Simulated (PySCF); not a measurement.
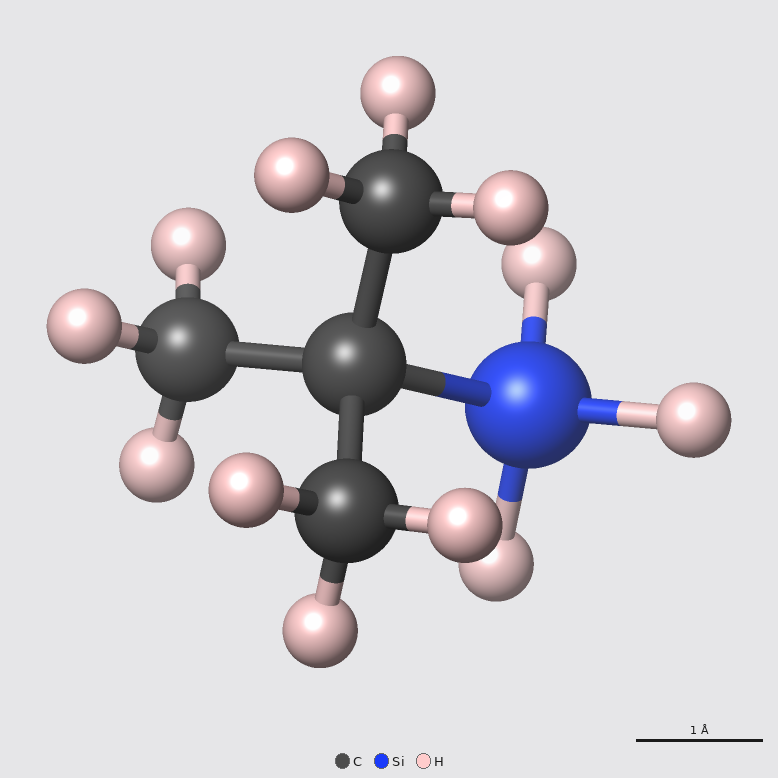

Source: calculation with PySCF.

Ball-and-stick drawing of a structure. Every bond is drawn as one stick, whatever its order.

Which formula does it have?

C4H12Si, 17 atoms: 4 carbon, 12 hydrogen and 1 silicon.

Give the symmetry (Schoenflies symbol).

C3v.

What is its SMILES?

CC(C)(C)[SiH3]

Describe its rings.

It has no ring.

How many bonds of each kind are drawn?

9 C–H, 3 C–C, 3 Si–H, 1 C–Si.

Time and hardware: the PBE0-D3(BJ)/def2-SVP geometry optimisation behind this (17 atoms in its input) needed 33 s of wall time on one thread (processor not recorded).
